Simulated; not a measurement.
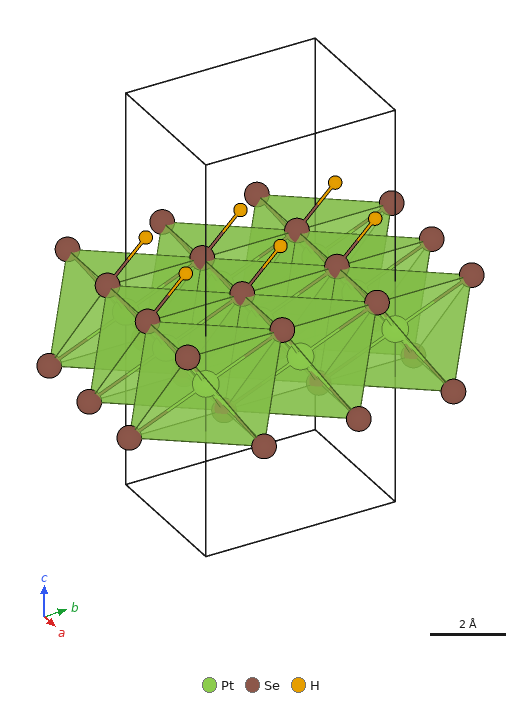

**Figure 1.** The starting structure (polyhedral view of the 2 × 2 repeat of the cell, with the vacuum cut short, seen slightly off an axis; polyhedra are completed across the faces of the cell). An atom can appear more than once, as a periodic image.

Geometry relaxation of PtHSe₂ (part 1 of 3)

PtHSe₂ (slab, 4 atoms in the cell), computed with DFT PBE+D3(BJ), scalar-relativistic, plane waves, PAW, PAW set soft_1, spin-polarised.

The input holds or restrains some coordinates. Forces given for the steps count only the free coordinates.

### Input
```yaml
crystal:
  lattice:
    - [3.7062872862, 0.0, 0.0]
    - [-1.8531436431, 3.2097389436, 0.0]
    - [0.0, 0.0, 18.1499254144]
  atoms:
    - { symbol: Pt, position: [0.0, 0.0, 0.2933875807] }
    - { symbol: Se, position: [0.3333333333, 0.6666666667, 0.3663885808] }
    - { symbol: Se, position: [0.6666666667, 0.3333333333, 0.2203865806] }
    - { symbol: H, position: [0.5, 1.0, 0.4351233564], spin: 1.0 }
basis:
  ecutwfc: 420
kpoints:
  mp_grid: { grid: [9, 9, 1] }
hamiltonian:
  xc: pbe
  pseudopotentials: { kind: paw, paw: { folder: soft_1 } }
  dispersion: d3bj
scf:
  occupations: { method: gaussian, width: 0.05 }
output:
  forces: true
  eigenvalues: true
  populations: true
  write_density: true
  write_potential: true
  elf: true
  volumetric_format: npy
magnetization:
  spin_polarized: true
relax:
  adjacent_minimum: "off"
  f_tol: 0.025
  max_steps: 16
  constraints: [{ sites: [0, 1, 2] }, { sites: [3], fix: xy }]
efield:
  axis: 3
  dipole_correction: true
  ramp_width: 0.04
```

Hardware: 1 thread of Arm Neoverse V2, 24 GiB of memory available, shared host.

Command:
```bash
dft run input.yaml --threads 1 --pin off --max-ram 3072MiB --backend cpu --events-out ev --progress --plain --runs-dir out
```

### The program's output
```
Engine: dft, aarch64-unknown-linux-gnu
Pseudopotentials: kind: paw
Pseudopotential: Pt, paw, valence charge 18, recommended cutoff 420 eV (normal), [file]
Pseudopotential: Se, paw, valence charge 16, recommended cutoff 420 eV (normal), [file]
Pseudopotential: H, paw, valence charge 1, recommended cutoff 420 eV (normal), [file]
Functional definition: PBE
  parameter kappa = 0.804
  parameter beta = 0.06672455060314922
  exchange = pbe_x(kappa = kappa, mu = beta*pi^2/3)
  correlation = pbe_c(beta = beta)
Crystal: 4 atoms, lattice volume = 215.915 Å³
Basis set: ecut = 420 eV, 4225 PW (Γ), exchange–correlation on 50×50×250 points (8 copies of the dense FFT grid, shifted against one another)
Bands: 32, of which v1, the nominal top of the filled ones, is band 26 counted from 1 (25 counted from 0)
Symmetry: 2 space group operations
k-points: 25 of 81 (time reversal used)
Non-local potential: Pt, projectors of the file, l = 0: 3, l = 1: 2, l = 2: 2, l = 3: 1
Non-local potential: Se, projectors of the file, l = 0: 2, l = 1: 2, l = 2: 3, l = 3: 1
Non-local potential: H, projectors of the file, l = 0: 2, l = 1: 1
PAW form: soft (Blöchl's): semilocal exchange-correlation on the pseudo side does not see the compensation charge
PAW one-centre angular grid: Pt, 590 points (default); XC on 64 Gauss nodes
PAW one-centre angular grid: Se, 590 points (default); XC on 64 Gauss nodes
PAW one-centre angular grid: H, 110 points (default); XC on 64 Gauss nodes
Initial density: superposition of atomic densities (neutral atoms: chi_scale 0, normalization atom)
Starting moments: Σ|m| = 1 μB on 1 of 4 sites
Initial wavefunctions: pseudopotential atomic-orbital guess
Functional: x = pbe(κ = 0.804, μ = 0.2195149727645171), c = pbe(β = 0.06672455060314922)
SCF iter   1: F=—  HF=-23479.616624 eV  |F-HF|=—  |Δ(HF+E_count)|=         —  Δρ=2.41e-2 (↑1.77e-2 ↓2.41e-2)  dr2=3.52e0  dr2_m=1.35e-1  M=0.774 μB ∫|m|=0.863 μB  β_m=0.30  ethr=3.10e-3  p=0.000 e·Å  D=1.12e-5 V/Å  ΔV_dip=-0.00 eV  dr2_dipole=2.54e-2  V_vac-E_F(+/−)=4.49/4.49 eV  ⟨swp⟩=8.3  Hψ=7640  notcnv=0  defer=5
efield: sawtooth ramp at fractional position 0.8078 (placed from the atoms, in the widest stretch of the axis that holds none; the zero of the levels goes with the place), width 0.0400; the density the first Hamiltonian is built on has a dipole p = 0.000 e·Å; the dipole correction subtracts the counter field D = 1.12e-5 V/Å, which shifts the + side's vacuum level by -0.00 eV against the − side's; the planar-averaged density in the ramp window peaks in size at 9.8e-6 e/Å³
preconditioner: auto → LDOS  [metal: Δε(μ)=0.008 eV  Ē_g=9.893 eV  σ=0.050 eV  W_gap=0.09  n_scr=42 (ndim 8)  ℏωp=12.1 eV  f_vac=0.646  D(μ)=2.69/eV (n_scr^D=8)]
spin=Collinear: LDOS preconditioning applied to the charge; magnetization (m = ρ↑ − ρ↓) channel mixes plain (no charge-response kernel on spin).
SCF iter   2: F=—  HF=-23479.519308 eV  |F-HF|=—  |Δ(HF+E_count)|=   9.73e-2  Δρ=1.79e-2 (↑1.21e-2 ↓1.79e-2)  dr2=1.76e0  dr2_m=8.96e-2  M=0.669 μB ∫|m|=0.750 μB  β_m=0.30  ethr=3.10e-3  p=0.014 e·Å  D=1.16e-2 V/Å  ΔV_dip=-0.21 eV  dr2_dipole=1.25e-3  V_vac-E_F(+/−)=4.42/4.63 eV  ⟨swp⟩=2.3  Hψ=2368  notcnv=0  defer=84  κ⁻¹=1.0e0(r=1)
SCF iter   3: F=—  HF=-23479.443007 eV  |F-HF|=—  |Δ(HF+E_count)|=   7.63e-2  Δρ=1.09e-2 (↑6.46e-3 ↓1.09e-2)  dr2=4.33e-1  dr2_m=7.14e-2  M=0.432 μB ∫|m|=0.521 μB  β_m=0.30  ethr=3.10e-3  p=0.038 e·Å  D=3.18e-2 V/Å  ΔV_dip=-0.58 eV  dr2_dipole=1.03e-2  V_vac-E_F(+/−)=4.13/4.71 eV  ⟨swp⟩=2.1  Hψ=2057  notcnv=0  defer=84  κ⁻¹=1.4e-2(r=2)
SCF iter   4: F=—  HF=-23479.487571 eV  |F-HF|=—  |Δ(HF+E_count)|=   4.46e-2  Δρ=7.44e-3 (↑4.85e-3 ↓7.44e-3)  dr2=2.09e-1  dr2_m=5.55e-2  M=0.270 μB ∫|m|=0.364 μB  β_m=0.30  ethr=8.48e-4  p=0.054 e·Å  D=4.51e-2 V/Å  ΔV_dip=-0.82 eV  dr2_dipole=2.01e-2  V_vac-E_F(+/−)=3.91/4.73 eV  ⟨swp⟩=2.2  Hψ=2231  notcnv=0  defer=79  κ⁻¹=4.3e-3(r=3)
SCF iter   5: F=—  HF=-23479.550951 eV  |F-HF|=—  |Δ(HF+E_count)|=   6.34e-2  Δρ=6.61e-3 (↑4.27e-3 ↓6.61e-3)  dr2=2.13e-1  dr2_m=3.94e-2  M=0.174 μB ∫|m|=0.265 μB  β_m=0.30  ethr=4.11e-4  p=0.055 e·Å  D=4.58e-2 V/Å  ΔV_dip=-0.83 eV  dr2_dipole=2.27e-2  V_vac-E_F(+/−)=3.90/4.73 eV  ⟨swp⟩=1.6  Hψ=1697  notcnv=0  defer=77  κ⁻¹=1.4e-4(r=4)
SCF iter   6: F=—  HF=-23479.592444 eV  |F-HF|=—  |Δ(HF+E_count)|=   4.15e-2  Δρ=5.91e-3 (↑3.69e-3 ↓5.91e-3)  dr2=2.16e-1  dr2_m=2.57e-2  M=0.133 μB ∫|m|=0.209 μB  β_m=0.30  ethr=4.11e-4  p=0.055 e·Å  D=4.62e-2 V/Å  ΔV_dip=-0.84 eV  dr2_dipole=2.39e-2  V_vac-E_F(+/−)=3.87/4.71 eV  ⟨swp⟩=1.5  Hψ=1592  notcnv=0  defer=77  κ⁻¹=4.3e-5(r=5)
SCF iter   7: F=—  HF=-23479.619422 eV  |F-HF|=—  |Δ(HF+E_count)|=   2.70e-2  Δρ=5.44e-3 (↑3.25e-3 ↓5.44e-3)  dr2=2.23e-1  dr2_m=1.58e-2  M=0.114 μB ∫|m|=0.175 μB  β_m=0.30  ethr=4.11e-4  p=0.056 e·Å  D=4.67e-2 V/Å  ΔV_dip=-0.85 eV  dr2_dipole=2.48e-2  V_vac-E_F(+/−)=3.85/4.70 eV  ⟨swp⟩=1.5  Hψ=1576  notcnv=0  defer=77  κ⁻¹=1.3e-5(r=6)
SCF iter   8: F=—  HF=-23479.648535 eV  |F-HF|=—  |Δ(HF+E_count)|=   2.91e-2  Δρ=5.73e-3 (↑3.36e-3 ↓5.73e-3)  dr2=2.91e-1  dr2_m=8.83e-3  M=0.107 μB ∫|m|=0.154 μB  β_m=0.30  ethr=4.11e-4  p=0.056 e·Å  D=4.67e-2 V/Å  ΔV_dip=-0.85 eV  dr2_dipole=2.87e-2  V_vac-E_F(+/−)=3.87/4.72 eV  ⟨swp⟩=2.0  Hψ=1763  notcnv=0  defer=77  κ⁻¹=9.7e-6(r=7)
SCF iter   9: F=—  HF=-23479.615064 eV  |F-HF|=—  |Δ(HF+E_count)|=   3.35e-2  Δρ=2.98e-3 (↑2.98e-3 ↓2.33e-3)  dr2=3.23e-2  dr2_m=7.40e-3  M=0.068 μB ∫|m|=0.110 μB  β_m=0.45  ethr=4.11e-4  p=0.050 e·Å  D=4.23e-2 V/Å  ΔV_dip=-0.77 eV  dr2_dipole=2.18e-3  V_vac-E_F(+/−)=3.95/4.72 eV  ⟨swp⟩=3.1  Hψ=2411  notcnv=0  defer=77
Mixer restart at iter 9: flushing history
spin-set hold released at iteration 9 (site moments contracting): the magnetisation degrees of freedom join the quasi-Newton model from the next iteration; the mixer history was flushed
SCF iter  10: F=—  HF=-23479.622339 eV  |F-HF|=—  |Δ(HF+E_count)|=   7.27e-3  Δρ=2.18e-3 (↑2.18e-3 ↓1.67e-3)  dr2=1.78e-2  dr2_m=3.83e-3  M=0.047 μB ∫|m|=0.081 μB  β_m=0.62  ethr=6.32e-5  p=0.048 e·Å  D=4.03e-2 V/Å  ΔV_dip=-0.73 eV  dr2_dipole=1.13e-3  V_vac-E_F(+/−)=3.98/4.71 eV  ⟨swp⟩=2.0  Hψ=2116  notcnv=0  defer=78
density mixer auto → msr1: a metal under ldos (density of states about μ 0.75 of a free-electron gas's, 42 screened modes)
SCF iter  11: F=—  HF=-23479.632598 eV  |F-HF|=—  |Δ(HF+E_count)|=   1.03e-2  Δρ=4.38e-4 (↑4.38e-4 ↓3.30e-4)  dr2=1.25e-3  dr2_m=6.41e-5  M=0.007 μB ∫|m|=0.015 μB  β_m=0.64  ethr=3.48e-5  p=0.041 e·Å  D=3.46e-2 V/Å  ΔV_dip=-0.63 eV  dr2_dipole=3.14e-6  V_vac-E_F(+/−)=4.09/4.72 eV  ⟨swp⟩=2.8  Hψ=2392  notcnv=0  defer=78
SCF iter  12: F=—  HF=-23479.632895 eV  |F-HF|=—  |Δ(HF+E_count)|=   2.98e-4  Δρ=1.28e-4 (↑9.99e-5 ↓1.28e-4)  dr2=1.04e-4  dr2_m=1.36e-5  M=-0.000 μB ∫|m|=0.003 μB  β_m=0.72  ethr=2.44e-6  p=0.040 e·Å  D=3.34e-2 V/Å  ΔV_dip=-0.61 eV  dr2_dipole=6.87e-6  V_vac-E_F(+/−)=4.13/4.73 eV  ⟨swp⟩=2.0  Hψ=2400  notcnv=0  defer=77
SCF iter  13: F=—  HF=-23479.632943 eV  |F-HF|=—  |Δ(HF+E_count)|=   4.71e-5  Δρ=3.32e-5 (↑3.22e-5 ↓3.32e-5)  dr2=9.70e-6  dr2_m=3.61e-7  M=0.000 μB ∫|m|=0.001 μB  β_m=0.69  ethr=3.06e-8  p=0.040 e·Å  D=3.33e-2 V/Å  ΔV_dip=-0.60 eV  dr2_dipole=4.50e-8  V_vac-E_F(+/−)=4.14/4.74 eV  ⟨swp⟩=18.9  Hψ=15500  notcnv=0
SCF iter  14: F=—  HF=-23479.632947 eV  |F-HF|=—  |Δ(HF+E_count)|=   4.11e-6  Δρ=7.34e-6 (↑6.01e-6 ↓7.34e-6)  dr2=4.23e-7  dr2_m=4.64e-8  M=0.000 μB ∫|m|=0.000 μB  β_m=0.74  ethr=1.90e-8  p=0.040 e·Å  D=3.33e-2 V/Å  ΔV_dip=-0.60 eV  dr2_dipole=9.37e-8  V_vac-E_F(+/−)=4.14/4.74 eV  ⟨swp⟩=16.0  Hψ=15228  notcnv=0
SCF iter  15: F=-23479.632947 eV  HF=-23479.632947 eV  |F-HF|=5.69e-8  |Δ(HF+E_count)|=   6.02e-7  Δρ=2.44e-6 (↑2.41e-6 ↓2.44e-6)  dr2=2.29e-8  dr2_m=7.66e-9  M=0.000 μB ∫|m|=0.000 μB  ethr=8.30e-10  p=0.040 e·Å  D=3.33e-2 V/Å  ΔV_dip=-0.60 eV  dr2_dipole=1.60e-10  V_vac-E_F(+/−)=4.14/4.74 eV  ⟨swp⟩=13.5  Hψ=11525  notcnv=0
WARN: the starting moments were not kept: the SCF closed with an absolute magnetisation of 1.4e-4 μB, where they sum to 1 μB in size (1 site). That is at most 0.1 of that sum. Measured as dr2_m measures the in/out step, that magnetisation stands 1.7e-9 eV from none, at or under the dr2_threshold of 1.6e-5 eV: it is no larger than a step whose dr2_m would equal this threshold. The system may hold no moment; this SCF shows only that its start led to no more than that. To try another start: raise the starting moments (crystal.atoms[].spin, magnetization.per_species, magnetization.initial_magnetization, or on a non-collinear deck that types none of these the spinor_matrix: blocks that start its atoms; where the total moment is fixed, keep their sum and leave initial_magnetization as it is; typed ones take the place of any that the run laid by itself, positive ones on a crystal's lanthanoids without a Hubbard term where scf.initial_density.shell_occupations: [] is typed) or, if the notice of its spin-set hold's release reads "site moments contracting" or "site moments show no strong build", lengthen the hold (scf.mixing.spin_hold: { on: { confirm: 4 } }). Each may lead to a state that holds a moment. A second SCF, from the converged charge density, with the starting moments and any scf.initial_density.shell_occupations laid on it anew, would have followed, and was not run: the deck does not ask for one (magnetization.retry_lost_moments is false, the default). To let it run, set magnetization.retry_lost_moments: true and run the deck again, where that key's refused combinations let it; where memory then withholds it, that run's warning says so.
SCF 1 converged in 15 iterations: F = -23479.632947 eV  dr2 = 2.29e-8
  greatest PAW one-centre occupation: 1.000 electrons in one spin orbital (limit 2), on the Pt atom at site 0 (counted from 0), in its partial waves of l = 0
relax step   1: F+E_penalty+E_count = -23479.63294733 eV  Δ(F+E_penalty+E_count) = +0.000e0 eV  max|allowed force component| = 4.911e-1 eV/Å  Δτ_max = 0.0000 Å  (15 SCF iters, dr2 threshold 1.56e-5 eV, accepted)
Initial density: handed on by an earlier stage of this run
Starting moments: Σ|m| = 1 μB on 1 of 4 sites; this step starts from the density that it was given
Initial wavefunctions: those handed on with the density
iter 1 solved again at ethr=1.13e-5 eV; its pass at ethr=3.10e-3 eV (dr2=5.76e-3 eV) is discarded
SCF iter   1: F=—  HF=-23479.634192 eV  |F-HF|=—  |Δ(HF+E_count)|=         —  Δρ=2.57e-3 (↑1.42e-3 ↓2.57e-3)  dr2=5.86e-3  dr2_m=6.90e-3  M=-0.004 μB ∫|m|=0.031 μB  β_m=0.30  ethr=1.13e-5  p=0.040 e·Å  D=3.33e-2 V/Å  ΔV_dip=-0.60 eV  dr2_dipole=3.51e-4  V_vac-E_F(+/−)=4.13/4.73 eV  ⟨swp⟩=2.0  Hψ=5383  notcnv=0  defer=80
efield: sawtooth ramp at fractional position 0.8078 (handed on by an earlier solve), width 0.0400; the density the first Hamiltonian is built on has a dipole p = 0.040 e·Å; the dipole correction subtracts the counter field D = 3.33e-2 V/Å, which shifts the + side's vacuum level by -0.60 eV against the − side's; the planar-averaged density in the ramp window peaks in size at 1.0e-5 e/Å³
preconditioner: auto → Resta (q_TF=auto, 2.145 Å⁻¹)  ε∞=2.5  [insulator: Δε(μ)=0.093 eV  Ē_g=9.942 eV  σ=0.050 eV  W_gap=0.80  n_scr=42 (ndim 8)  ℏωp=12.1 eV  f_vac=0.658  D(μ)=1.21/eV (n_scr^D=4)  ε∞_Penn≈2.5  vacuum switching on, ρ_ref=7.2e-3 e/Å³]
spin=Collinear: Resta preconditioning applied to the charge; magnetization (m = ρ↑ − ρ↓) channel mixes plain (no charge-response kernel on spin).
SCF iter   2: F=—  HF=-23479.642521 eV  |F-HF|=—  |Δ(HF+E_count)|=   8.33e-3  Δρ=1.89e-3 (↑1.04e-3 ↓1.89e-3)  dr2=2.29e-3  dr2_m=3.83e-3  M=-0.003 μB ∫|m|=0.025 μB  β_m=0.30  ethr=1.13e-5  p=0.044 e·Å  D=3.65e-2 V/Å  ΔV_dip=-0.66 eV  dr2_dipole=2.71e-10  V_vac-E_F(+/−)=4.08/4.74 eV  ⟨swp⟩=2.0  Hψ=2168  notcnv=0  defer=80  κ⁻¹=1.0e0(r=1)
density mixer auto → broyden: gapped, with many states about μ (density of states about μ 0.76 of a free-electron gas's, 42 screened modes)
SCF iter   3: F=—  HF=-23479.650301 eV  |F-HF|=—  |Δ(HF+E_count)|=   7.78e-3  Δρ=9.84e-4 (↑5.78e-4 ↓9.84e-4)  dr2=8.52e-4  dr2_m=1.11e-3  M=-0.003 μB ∫|m|=0.016 μB  β_m=0.80  ethr=4.48e-6  p=0.044 e·Å  D=3.67e-2 V/Å  ΔV_dip=-0.67 eV  dr2_dipole=1.85e-4  V_vac-E_F(+/−)=4.06/4.73 eV  ⟨swp⟩=2.1  Hψ=2341  notcnv=0  defer=80  κ⁻¹=7.7e-1(r=2)
SCF iter   4: F=—  HF=-23479.653480 eV  |F-HF|=—  |Δ(HF+E_count)|=   3.18e-3  Δρ=1.89e-4 (↑1.48e-4 ↓1.89e-4)  dr2=8.28e-5  dr2_m=3.89e-5  M=-0.001 μB ∫|m|=0.005 μB  β_m=0.48  ethr=1.67e-6  p=0.047 e·Å  D=3.91e-2 V/Å  ΔV_dip=-0.71 eV  dr2_dipole=1.30e-5  V_vac-E_F(+/−)=4.03/4.74 eV  ⟨swp⟩=2.5  Hψ=2417  notcnv=0  defer=80  κ⁻¹=8.0e-2(r=3)
SCF iter   5: F=—  HF=-23479.653586 eV  |F-HF|=—  |Δ(HF+E_count)|=   1.06e-4  Δρ=7.17e-5 (↑7.17e-5 ↓6.15e-5)  dr2=1.24e-5  dr2_m=4.98e-6  M=-0.001 μB ∫|m|=0.003 μB  β_m=0.47  ethr=2.96e-8  p=0.046 e·Å  D=3.87e-2 V/Å  ΔV_dip=-0.70 eV  dr2_dipole=5.83e-8  V_vac-E_F(+/−)=4.04/4.74 eV  ⟨swp⟩=17.1  Hψ=14657  notcnv=0  κ⁻¹=5.5e-3(r=4)
iter 6 did not close the SCF: its close was put off for a magnetic moment that had not settled (scf_convergence_deferred on its scf_iter line)
SCF iter   6: F=-23479.653602 eV  HF=-23479.653600 eV  |F-HF|=2.09e-6  |Δ(HF+E_count)|=   1.38e-5  Δρ=3.17e-5 (↑3.17e-5 ↓2.69e-5)  dr2=1.85e-6  dr2_m=1.01e-6  M=-0.000 μB ∫|m|=0.001 μB  β_m=1.20  ethr=2.43e-8  p=0.046 e·Å  D=3.86e-2 V/Å  ΔV_dip=-0.70 eV  dr2_dipole=2.73e-10  V_vac-E_F(+/−)=4.04/4.74 eV  ⟨swp⟩=12.6  Hψ=12898  notcnv=0  κ⁻¹=1.5e-4(r=5)
SCF iter   7: F=-23479.653603 eV  HF=-23479.653603 eV  |F-HF|=1.63e-7  |Δ(HF+E_count)|=   2.88e-6  Δρ=4.30e-6 (↑4.28e-6 ↓4.30e-6)  dr2=1.29e-7  dr2_m=5.94e-9  M=-0.000 μB ∫|m|=0.000 μB  ethr=3.63e-9  p=0.046 e·Å  D=3.86e-2 V/Å  ΔV_dip=-0.70 eV  dr2_dipole=2.58e-9  V_vac-E_F(+/−)=4.04/4.74 eV  ⟨swp⟩=10.9  Hψ=12704  notcnv=0
the starting moments were not kept: the SCF closed with an absolute magnetisation of 7.7e-5 μB, where they sum to 1 μB in size (1 site). That is at most 0.1 of that sum. Measured as dr2_m measures the in/out step, that magnetisation stands 1.4e-9 eV from none, at or under the dr2_threshold of 1.5e-5 eV: it is no larger than a step whose dr2_m would equal this threshold.
SCF 2 converged in 7 iterations: F = -23479.653603 eV  dr2 = 1.29e-7
relax step   2: F+E_penalty+E_count = -23479.65360299 eV  Δ(F+E_penalty+E_count) = -2.066e-2 eV  max|allowed force component| = 1.254e-1 eV/Å  Δτ_max = 0.0657 Å  (7 SCF iters, dr2 threshold 1.51e-5 eV, accepted)
```

Time and hardware: the PBE+D3(BJ) relaxation behind this (4 atoms in its input) took 2.9 min of wall time on one thread of Arm Neoverse V2. The machine was shared, and the program was a development build.
